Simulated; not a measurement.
## Molecular dynamics, with input and output: SnH4BrClO (part 1 of 3)

SnH4BrClO, computed with RKS PBE0-D4/def2-SVP.

It belongs to a series of runs on one base structure; here: dynamics from the highest image of the converged band. Figures and captions count atoms from 1; the log counts them from 0 in places.

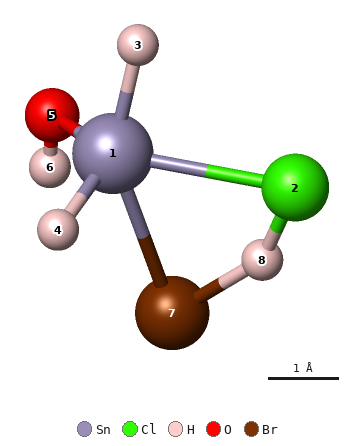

Figure 1. The starting structure (ball-and-stick view, seen at a tilt; atoms are numbered from 1 in the order of the input). Sticks mark near contacts. Bond lengths as drawn: Br–H 1.79 Å, Br–Sn 2.88 Å, Cl–H 1.48 Å, Cl–Sn 2.68 Å, H–O 0.97 Å, H–Sn 1.70 to 1.71 Å and O–Sn 1.97 Å.

### Input file
```yaml
crystal:
  periodic: [false, false, false]
  atoms:
    - { symbol: Sn, position_ang: [-0.176054, -0.070123, -0.002607] }
    - { symbol: Cl, position_ang: [0.071541, 0.527278, 2.602901] }
    - { symbol: H, position_ang: [1.511647, -0.324402, 0.054776] }
    - { symbol: H, position_ang: [-0.720974, 1.379942, -0.709925] }
    - { symbol: O, position_ang: [-0.711421, -1.802748, -0.776664] }
    - { symbol: H, position_ang: [-1.654653, -1.960722, -0.636961] }
    - { symbol: Br, position_ang: [-2.722598, -0.221225, 1.327265] }
    - { symbol: H, position_ang: [-1.359586, 0.240999, 2.385512] }
basis:
  gaussian: { orbitals: def2-SVP }
hamiltonian:
  xc: pbe0
  dispersion: d4
md:
  timestep: 0.5
  n_steps: 200
  ensemble: nve
  temperature: 300.0
  initial_velocities: maxwell_boltzmann
  seed: 6404
```

Launched with:
```bash
dft run input.yaml --threads 4 --pin off --max-ram 5120MiB --backend cpu --events-out ev --progress --plain --runs-dir out
```

### The program's output
```
Engine: dft, aarch64-unknown-linux-gnu
Functional definition: PBE0
  parameter a = 0.25
  parameter kappa = 0.804
  parameter beta = 0.06672455060314922
  exchange = (1 - a)*pbe_x(kappa = kappa, mu = beta*pi^2/3) + a*exact_x
  correlation = pbe_c(beta = beta)
1225 factors; integrals over basis functions are off by at most 3.6e-4 eV
mean field evaluation 1: about -90479.7672 eV, gradient 5.1e1 eV
mean field evaluation 2: about -90439.1787 eV, gradient 1.4e2 eV
mean field evaluation 4: about -90484.6320 eV, gradient 5.6e0 eV
mean field evaluation 8: about -90484.7341 eV, gradient 8.0e-2 eV
mean field evaluation 16: about -90484.7341 eV, gradient 5.3e-6 eV
mean field -90484.73409073 eV, -3325.2526450787 hartree, gradient 5.3e-6 eV, S^2 0.000000; 0 other end points of the search recorded, 0 dependent functions left out
the calculation of the forces begins
reference -90484.73411959 eV, -3325.2526461395 hartree; 43, 43 occupied and 67, 67 virtual orbitals, 1225 factors
md step     0: t =     0.00 fs  T =   300.0 K  F+E_penalty+E_count = -90484.92501243 eV  E_kin = 0.232668 eV  conserved = -90484.69234443 eV  (28 SCF iters)
these checks for a lower state are left out or cut short: starts, cluster_reference, orbital_swaps, neighbouring_geometries, increment
1225 factors; integrals over basis functions are off by at most 3.6e-4 eV
mean field -90484.72800583 eV, -3325.2524214627 hartree, gradient 1.1e-5 eV, S^2 0.000000; 0 other end points of the search recorded, 0 dependent functions left out
the calculation of the forces begins
reference -90484.72803471 eV, -3325.2524225241 hartree; 43, 43 occupied and 67, 67 virtual orbitals, 1225 factors
md step     1: t =     0.50 fs  T =   292.5 K  F+E_penalty+E_count = -90484.91894322 eV  E_kin = 0.226870 eV  conserved = -90484.69207330 eV  (32 SCF iters)
[... from here on the SCF iterations and repeated set-up lines of each step are left out, up to the last step ...]
md step     2: t =     1.00 fs  T =   273.9 K  F+E_penalty+E_count = -90484.90406212 eV  E_kin = 0.212439 eV  conserved = -90484.69162272 eV  (32 SCF iters)
md step     3: t =     1.50 fs  T =   252.6 K  F+E_penalty+E_count = -90484.88714403 eV  E_kin = 0.195944 eV  conserved = -90484.69120019 eV  (32 SCF iters)
md step     4: t =     2.00 fs  T =   237.0 K  F+E_penalty+E_count = -90484.87473505 eV  E_kin = 0.183793 eV  conserved = -90484.69094225 eV  (25 SCF iters)
md step     5: t =     2.50 fs  T =   232.1 K  F+E_penalty+E_count = -90484.87090111 eV  E_kin = 0.179991 eV  conserved = -90484.69091049 eV  (25 SCF iters)
md step     6: t =     3.00 fs  T =   238.6 K  F+E_penalty+E_count = -90484.87614809 eV  E_kin = 0.185038 eV  conserved = -90484.69111035 eV  (25 SCF iters)
md step     7: t =     3.50 fs  T =   252.5 K  F+E_penalty+E_count = -90484.88732513 eV  E_kin = 0.195832 eV  conserved = -90484.69149281 eV  (32 SCF iters)
md step     8: t =     4.00 fs  T =   266.3 K  F+E_penalty+E_count = -90484.89848471 eV  E_kin = 0.206546 eV  conserved = -90484.69193912 eV  (32 SCF iters)
md step     9: t =     4.50 fs  T =   271.6 K  F+E_penalty+E_count = -90484.90286541 eV  E_kin = 0.210609 eV  conserved = -90484.69225631 eV  (32 SCF iters)
md step    10: t =     5.00 fs  T =   262.7 K  F+E_penalty+E_count = -90484.89595755 eV  E_kin = 0.203727 eV  conserved = -90484.69223017 eV  (32 SCF iters)
md step    11: t =     5.50 fs  T =   241.0 K  F+E_penalty+E_count = -90484.87868563 eV  E_kin = 0.186909 eV  conserved = -90484.69177649 eV  (32 SCF iters)
md step    12: t =     6.00 fs  T =   215.7 K  F+E_penalty+E_count = -90484.85839707 eV  E_kin = 0.167288 eV  conserved = -90484.69110924 eV  (32 SCF iters)
md step    13: t =     6.50 fs  T =   199.5 K  F+E_penalty+E_count = -90484.84538217 eV  E_kin = 0.154692 eV  conserved = -90484.69069004 eV  (25 SCF iters)
md step    14: t =     7.00 fs  T =   200.0 K  F+E_penalty+E_count = -90484.84598084 eV  E_kin = 0.155128 eV  conserved = -90484.69085255 eV  (25 SCF iters)
md step    15: t =     7.50 fs  T =   214.4 K  F+E_penalty+E_count = -90484.85774010 eV  E_kin = 0.166274 eV  conserved = -90484.69146584 eV  (32 SCF iters)
md step    16: t =     8.00 fs  T =   231.1 K  F+E_penalty+E_count = -90484.87130641 eV  E_kin = 0.179236 eV  conserved = -90484.69207038 eV  (32 SCF iters)
md step    17: t =     8.50 fs  T =   238.4 K  F+E_penalty+E_count = -90484.87716984 eV  E_kin = 0.184865 eV  conserved = -90484.69230526 eV  (32 SCF iters)
md step    18: t =     9.00 fs  T =   230.9 K  F+E_penalty+E_count = -90484.87122081 eV  E_kin = 0.179095 eV  conserved = -90484.69212611 eV  (29 SCF iters)
md step    19: t =     9.50 fs  T =   211.5 K  F+E_penalty+E_count = -90484.85573532 eV  E_kin = 0.164027 eV  conserved = -90484.69170866 eV  (32 SCF iters)
md step    20: t =    10.00 fs  T =   187.8 K  F+E_penalty+E_count = -90484.83690116 eV  E_kin = 0.145633 eV  conserved = -90484.69126814 eV  (32 SCF iters)
md step    21: t =    10.50 fs  T =   168.3 K  F+E_penalty+E_count = -90484.82150245 eV  E_kin = 0.130543 eV  conserved = -90484.69095927 eV  (25 SCF iters)
md step    22: t =    11.00 fs  T =   159.3 K  F+E_penalty+E_count = -90484.81438868 eV  E_kin = 0.123527 eV  conserved = -90484.69086205 eV  (25 SCF iters)
md step    23: t =    11.50 fs  T =   162.6 K  F+E_penalty+E_count = -90484.81710239 eV  E_kin = 0.126105 eV  conserved = -90484.69099697 eV  (25 SCF iters)
md step    24: t =    12.00 fs  T =   175.6 K  F+E_penalty+E_count = -90484.82751600 eV  E_kin = 0.136183 eV  conserved = -90484.69133276 eV  (25 SCF iters)
md step    25: t =    12.50 fs  T =   191.6 K  F+E_penalty+E_count = -90484.84038328 eV  E_kin = 0.148607 eV  conserved = -90484.69177610 eV  (32 SCF iters)
md step    26: t =    13.00 fs  T =   202.1 K  F+E_penalty+E_count = -90484.84893109 eV  E_kin = 0.156774 eV  conserved = -90484.69215714 eV  (32 SCF iters)
md step    27: t =    13.50 fs  T =   200.3 K  F+E_penalty+E_count = -90484.84759431 eV  E_kin = 0.155335 eV  conserved = -90484.69225965 eV  (32 SCF iters)
md step    28: t =    14.00 fs  T =   184.9 K  F+E_penalty+E_count = -90484.83530684 eV  E_kin = 0.143368 eV  conserved = -90484.69193891 eV  (32 SCF iters)
md step    29: t =    14.50 fs  T =   162.7 K  F+E_penalty+E_count = -90484.81746348 eV  E_kin = 0.126161 eV  conserved = -90484.69130253 eV  (32 SCF iters)
md step    30: t =    15.00 fs  T =   146.0 K  F+E_penalty+E_count = -90484.80399653 eV  E_kin = 0.113240 eV  conserved = -90484.69075617 eV  (25 SCF iters)
md step    31: t =    15.50 fs  T =   145.0 K  F+E_penalty+E_count = -90484.80321475 eV  E_kin = 0.112494 eV  conserved = -90484.69072035 eV  (24 SCF iters)
md step    32: t =    16.00 fs  T =   160.4 K  F+E_penalty+E_count = -90484.81566001 eV  E_kin = 0.124435 eV  conserved = -90484.69122517 eV  (25 SCF iters)
md step    33: t =    16.50 fs  T =   182.8 K  F+E_penalty+E_count = -90484.83367241 eV  E_kin = 0.141794 eV  conserved = -90484.69187878 eV  (32 SCF iters)
md step    34: t =    17.00 fs  T =   199.7 K  F+E_penalty+E_count = -90484.84710031 eV  E_kin = 0.154849 eV  conserved = -90484.69225138 eV  (32 SCF iters)
md step    35: t =    17.50 fs  T =   203.2 K  F+E_penalty+E_count = -90484.84977973 eV  E_kin = 0.157583 eV  conserved = -90484.69219632 eV  (32 SCF iters)
md step    36: t =    18.00 fs  T =   193.7 K  F+E_penalty+E_count = -90484.84203893 eV  E_kin = 0.150202 eV  conserved = -90484.69183658 eV  (32 SCF iters)
md step    37: t =    18.50 fs  T =   177.5 K  F+E_penalty+E_count = -90484.82908563 eV  E_kin = 0.137697 eV  conserved = -90484.69138838 eV  (32 SCF iters)
md step    38: t =    19.00 fs  T =   163.4 K  F+E_penalty+E_count = -90484.81774756 eV  E_kin = 0.126717 eV  conserved = -90484.69103009 eV  (29 SCF iters)
md step    39: t =    19.50 fs  T =   158.3 K  F+E_penalty+E_count = -90484.81361554 eV  E_kin = 0.122751 eV  conserved = -90484.69086429 eV  (25 SCF iters)
md step    40: t =    20.00 fs  T =   165.5 K  F+E_penalty+E_count = -90484.81930664 eV  E_kin = 0.128377 eV  conserved = -90484.69092950 eV  (25 SCF iters)
md step    41: t =    20.50 fs  T =   183.8 K  F+E_penalty+E_count = -90484.83378806 eV  E_kin = 0.142576 eV  conserved = -90484.69121237 eV  (25 SCF iters)
md step    42: t =    21.00 fs  T =   207.6 K  F+E_penalty+E_count = -90484.85261676 eV  E_kin = 0.160975 eV  conserved = -90484.69164186 eV  (32 SCF iters)
md step    43: t =    21.50 fs  T =   228.3 K  F+E_penalty+E_count = -90484.86916503 eV  E_kin = 0.177092 eV  conserved = -90484.69207345 eV  (32 SCF iters)
md step    44: t =    22.00 fs  T =   238.2 K  F+E_penalty+E_count = -90484.87700040 eV  E_kin = 0.184704 eV  conserved = -90484.69229643 eV  (32 SCF iters)
md step    45: t =    22.50 fs  T =   233.4 K  F+E_penalty+E_count = -90484.87315797 eV  E_kin = 0.181037 eV  conserved = -90484.69212116 eV  (32 SCF iters)
md step    46: t =    23.00 fs  T =   218.3 K  F+E_penalty+E_count = -90484.86085798 eV  E_kin = 0.169304 eV  conserved = -90484.69155388 eV  (32 SCF iters)
md step    47: t =    23.50 fs  T =   203.9 K  F+E_penalty+E_count = -90484.84909190 eV  E_kin = 0.158173 eV  conserved = -90484.69091939 eV  (32 SCF iters)
md step    48: t =    24.00 fs  T =   202.3 K  F+E_penalty+E_count = -90484.84756981 eV  E_kin = 0.156883 eV  conserved = -90484.69068648 eV  (25 SCF iters)
md step    49: t =    24.50 fs  T =   217.6 K  F+E_penalty+E_count = -90484.85980571 eV  E_kin = 0.168760 eV  conserved = -90484.69104536 eV  (25 SCF iters)
md step    50: t =    25.00 fs  T =   243.3 K  F+E_penalty+E_count = -90484.88037330 eV  E_kin = 0.188664 eV  conserved = -90484.69170882 eV  (32 SCF iters)
md step    51: t =    25.50 fs  T =   266.7 K  F+E_penalty+E_count = -90484.89906521 eV  E_kin = 0.206859 eV  conserved = -90484.69220617 eV  (32 SCF iters)
md step    52: t =    26.00 fs  T =   278.0 K  F+E_penalty+E_count = -90484.90789014 eV  E_kin = 0.215608 eV  conserved = -90484.69228208 eV  (32 SCF iters)
md step    53: t =    26.50 fs  T =   274.8 K  F+E_penalty+E_count = -90484.90514647 eV  E_kin = 0.213156 eV  conserved = -90484.69199062 eV  (32 SCF iters)
md step    54: t =    27.00 fs  T =   262.2 K  F+E_penalty+E_count = -90484.89490432 eV  E_kin = 0.203364 eV  conserved = -90484.69154057 eV  (32 SCF iters)
md step    55: t =    27.50 fs  T =   248.6 K  F+E_penalty+E_count = -90484.88394374 eV  E_kin = 0.192811 eV  conserved = -90484.69113290 eV  (32 SCF iters)
md step    56: t =    28.00 fs  T =   242.0 K  F+E_penalty+E_count = -90484.87858530 eV  E_kin = 0.187689 eV  conserved = -90484.69089674 eV  (25 SCF iters)
md step    57: t =    28.50 fs  T =   247.1 K  F+E_penalty+E_count = -90484.88254642 eV  E_kin = 0.191657 eV  conserved = -90484.69088987 eV  (25 SCF iters)
md step    58: t =    29.00 fs  T =   264.1 K  F+E_penalty+E_count = -90484.89593681 eV  E_kin = 0.204822 eV  conserved = -90484.69111441 eV  (28 SCF iters)
md step    59: t =    29.50 fs  T =   288.4 K  F+E_penalty+E_count = -90484.91522201 eV  E_kin = 0.223705 eV  conserved = -90484.69151740 eV  (32 SCF iters)
md step    60: t =    30.00 fs  T =   312.3 K  F+E_penalty+E_count = -90484.93414884 eV  E_kin = 0.242174 eV  conserved = -90484.69197505 eV  (32 SCF iters)
md step    61: t =    30.50 fs  T =   326.9 K  F+E_penalty+E_count = -90484.94580689 eV  E_kin = 0.253517 eV  conserved = -90484.69228985 eV  (32 SCF iters)
md step    62: t =    31.00 fs  T =   326.9 K  F+E_penalty+E_count = -90484.94575618 eV  E_kin = 0.253508 eV  conserved = -90484.69224803 eV  (32 SCF iters)
md step    63: t =    31.50 fs  T =   313.8 K  F+E_penalty+E_count = -90484.93518096 eV  E_kin = 0.243403 eV  conserved = -90484.69177776 eV  (32 SCF iters)
md step    64: t =    32.00 fs  T =   297.3 K  F+E_penalty+E_count = -90484.92168939 eV  E_kin = 0.230579 eV  conserved = -90484.69111041 eV  (32 SCF iters)
md step    65: t =    32.50 fs  T =   289.9 K  F+E_penalty+E_count = -90484.91557749 eV  E_kin = 0.224865 eV  conserved = -90484.69071273 eV  (32 SCF iters)
md step    66: t =    33.00 fs  T =   299.1 K  F+E_penalty+E_count = -90484.92287196 eV  E_kin = 0.231972 eV  conserved = -90484.69089964 eV  (25 SCF iters)
md step    67: t =    33.50 fs  T =   321.4 K  F+E_penalty+E_count = -90484.94076305 eV  E_kin = 0.249248 eV  conserved = -90484.69151533 eV  (32 SCF iters)
md step    68: t =    34.00 fs  T =   345.2 K  F+E_penalty+E_count = -90484.95985207 eV  E_kin = 0.267754 eV  conserved = -90484.69209758 eV  (32 SCF iters)
md step    69: t =    34.50 fs  T =   359.3 K  F+E_penalty+E_count = -90484.97094941 eV  E_kin = 0.278646 eV  conserved = -90484.69230327 eV  (32 SCF iters)
md step    70: t =    35.00 fs  T =   358.8 K  F+E_penalty+E_count = -90484.97038024 eV  E_kin = 0.278273 eV  conserved = -90484.69210690 eV  (32 SCF iters)
md step    71: t =    35.50 fs  T =   346.8 K  F+E_penalty+E_count = -90484.96069085 eV  E_kin = 0.269000 eV  conserved = -90484.69169084 eV  (32 SCF iters)
md step    72: t =    36.00 fs  T =   331.1 K  F+E_penalty+E_count = -90484.94806065 eV  E_kin = 0.256794 eV  conserved = -90484.69126677 eV  (32 SCF iters)
md step    73: t =    36.50 fs  T =   319.8 K  F+E_penalty+E_count = -90484.93902608 eV  E_kin = 0.248043 eV  conserved = -90484.69098264 eV  (32 SCF iters)
md step    74: t =    37.00 fs  T =   318.7 K  F+E_penalty+E_count = -90484.93805279 eV  E_kin = 0.247141 eV  conserved = -90484.69091178 eV  (24 SCF iters)
md step    75: t =    37.50 fs  T =   329.1 K  F+E_penalty+E_count = -90484.94626920 eV  E_kin = 0.255200 eV  conserved = -90484.69106925 eV  (25 SCF iters)
md step    76: t =    38.00 fs  T =   347.8 K  F+E_penalty+E_count = -90484.96119268 eV  E_kin = 0.269774 eV  conserved = -90484.69141895 eV  (32 SCF iters)
md step    77: t =    38.50 fs  T =   368.1 K  F+E_penalty+E_count = -90484.97736299 eV  E_kin = 0.285501 eV  conserved = -90484.69186230 eV  (29 SCF iters)
md step    78: t =    39.00 fs  T =   381.4 K  F+E_penalty+E_count = -90484.98802120 eV  E_kin = 0.295797 eV  conserved = -90484.69222419 eV  (32 SCF iters)
md step    79: t =    39.50 fs  T =   381.2 K  F+E_penalty+E_count = -90484.98792178 eV  E_kin = 0.295634 eV  conserved = -90484.69228758 eV  (32 SCF iters)
md step    80: t =    40.00 fs  T =   367.1 K  F+E_penalty+E_count = -90484.97661435 eV  E_kin = 0.284694 eV  conserved = -90484.69192051 eV  (32 SCF iters)
md step    81: t =    40.50 fs  T =   346.8 K  F+E_penalty+E_count = -90484.96019194 eV  E_kin = 0.268934 eV  conserved = -90484.69125806 eV  (32 SCF iters)
md step    82: t =    41.00 fs  T =   333.0 K  F+E_penalty+E_count = -90484.94895556 eV  E_kin = 0.258227 eV  conserved = -90484.69072865 eV  (32 SCF iters)
md step    83: t =    41.50 fs  T =   335.5 K  F+E_penalty+E_count = -90484.95093906 eV  E_kin = 0.260197 eV  conserved = -90484.69074247 eV  (25 SCF iters)
md step    84: t =    42.00 fs  T =   354.1 K  F+E_penalty+E_count = -90484.96593051 eV  E_kin = 0.274639 eV  conserved = -90484.69129125 eV  (32 SCF iters)
md step    85: t =    42.50 fs  T =   378.6 K  F+E_penalty+E_count = -90484.98559446 eV  E_kin = 0.293638 eV  conserved = -90484.69195683 eV  (32 SCF iters)
md step    86: t =    43.00 fs  T =   396.2 K  F+E_penalty+E_count = -90484.99957657 eV  E_kin = 0.307260 eV  conserved = -90484.69231657 eV  (32 SCF iters)
md step    87: t =    43.50 fs  T =   399.3 K  F+E_penalty+E_count = -90485.00190392 eV  E_kin = 0.309659 eV  conserved = -90484.69224533 eV  (31 SCF iters)
md step    88: t =    44.00 fs  T =   388.5 K  F+E_penalty+E_count = -90484.99317508 eV  E_kin = 0.301296 eV  conserved = -90484.69187948 eV  (32 SCF iters, 3 dispersion substeps)
md step    89: t =    44.50 fs  T =   370.4 K  F+E_penalty+E_count = -90484.97873552 eV  E_kin = 0.287301 eV  conserved = -90484.69143464 eV  (32 SCF iters, 3 dispersion substeps)
md step    90: t =    45.00 fs  T =   353.7 K  F+E_penalty+E_count = -90484.96540613 eV  E_kin = 0.274324 eV  conserved = -90484.69108213 eV  (32 SCF iters, 3 dispersion substeps)
md step    91: t =    45.50 fs  T =   345.3 K  F+E_penalty+E_count = -90484.95872099 eV  E_kin = 0.267803 eV  conserved = -90484.69091814 eV  (32 SCF iters, 3 dispersion substeps)
md step    92: t =    46.00 fs  T =   348.5 K  F+E_penalty+E_count = -90484.96128733 eV  E_kin = 0.270309 eV  conserved = -90484.69097826 eV  (25 SCF iters, 3 dispersion substeps)
md step    93: t =    46.50 fs  T =   362.2 K  F+E_penalty+E_count = -90484.97216023 eV  E_kin = 0.280911 eV  conserved = -90484.69124876 eV  (32 SCF iters, 3 dispersion substeps)
md step    94: t =    47.00 fs  T =   380.9 K  F+E_penalty+E_count = -90484.98709611 eV  E_kin = 0.295438 eV  conserved = -90484.69165827 eV  (32 SCF iters, 3 dispersion substeps)
md step    95: t =    47.50 fs  T =   396.8 K  F+E_penalty+E_count = -90484.99979216 eV  E_kin = 0.307731 eV  conserved = -90484.69206111 eV  (32 SCF iters, 3 dispersion substeps)
md step    96: t =    48.00 fs  T =   402.4 K  F+E_penalty+E_count = -90485.00429333 eV  E_kin = 0.312051 eV  conserved = -90484.69224237 eV  (29 SCF iters, 3 dispersion substeps)
md step    97: t =    48.50 fs  T =   394.9 K  F+E_penalty+E_count = -90484.99826563 eV  E_kin = 0.306240 eV  conserved = -90484.69202575 eV  (32 SCF iters, 3 dispersion substeps)
md step    98: t =    49.00 fs  T =   379.1 K  F+E_penalty+E_count = -90484.98550044 eV  E_kin = 0.294051 eV  conserved = -90484.69144974 eV  (32 SCF iters, 3 dispersion substeps)
md step    99: t =    49.50 fs  T =   366.4 K  F+E_penalty+E_count = -90484.97502292 eV  E_kin = 0.284152 eV  conserved = -90484.69087045 eV  (32 SCF iters, 3 dispersion substeps)
md step   100: t =    50.00 fs  T =   367.3 K  F+E_penalty+E_count = -90484.97562055 eV  E_kin = 0.284877 eV  conserved = -90484.69074344 eV  (25 SCF iters, 3 dispersion substeps)
md step   101: t =    50.50 fs  T =   384.2 K  F+E_penalty+E_count = -90484.98917735 eV  E_kin = 0.297985 eV  conserved = -90484.69119207 eV  (32 SCF iters, 3 dispersion substeps)
md step   102: t =    51.00 fs  T =   408.8 K  F+E_penalty+E_count = -90485.00890992 eV  E_kin = 0.317039 eV  conserved = -90484.69187130 eV  (32 SCF iters, 3 dispersion substeps)
md step   103: t =    51.50 fs  T =   428.2 K  F+E_penalty+E_count = -90485.02437833 eV  E_kin = 0.332066 eV  conserved = -90484.69231262 eV  (32 SCF iters, 3 dispersion substeps)
md step   104: t =    52.00 fs  T =   433.5 K  F+E_penalty+E_count = -90485.02847336 eV  E_kin = 0.336168 eV  conserved = -90484.69230518 eV  (32 SCF iters, 3 dispersion substeps)
md step   105: t =    52.50 fs  T =   424.1 K  F+E_penalty+E_count = -90485.02084075 eV  E_kin = 0.328897 eV  conserved = -90484.69194350 eV  (32 SCF iters, 3 dispersion substeps)
md step   106: t =    53.00 fs  T =   406.5 K  F+E_penalty+E_count = -90485.00672855 eV  E_kin = 0.315275 eV  conserved = -90484.69145351 eV  (32 SCF iters, 3 dispersion substeps)
md step   107: t =    53.50 fs  T =   390.1 K  F+E_penalty+E_count = -90484.99361937 eV  E_kin = 0.302582 eV  conserved = -90484.69103756 eV  (32 SCF iters, 3 dispersion substeps)
md step   108: t =    54.00 fs  T =   383.2 K  F+E_penalty+E_count = -90484.98801371 eV  E_kin = 0.297194 eV  conserved = -90484.69082019 eV  (25 SCF iters, 3 dispersion substeps)
md step   109: t =    54.50 fs  T =   390.0 K  F+E_penalty+E_count = -90484.99334991 eV  E_kin = 0.302497 eV  conserved = -90484.69085331 eV  (24 SCF iters, 3 dispersion substeps)
```

Time and hardware: the PBE0-D4/def2-SVP dynamics run behind this (8 atoms in its input) took 7.2 min on 4 threads of Arm Neoverse V1, with a peak memory of 0.3 GiB. The host was shared with other jobs. The program was a development build.
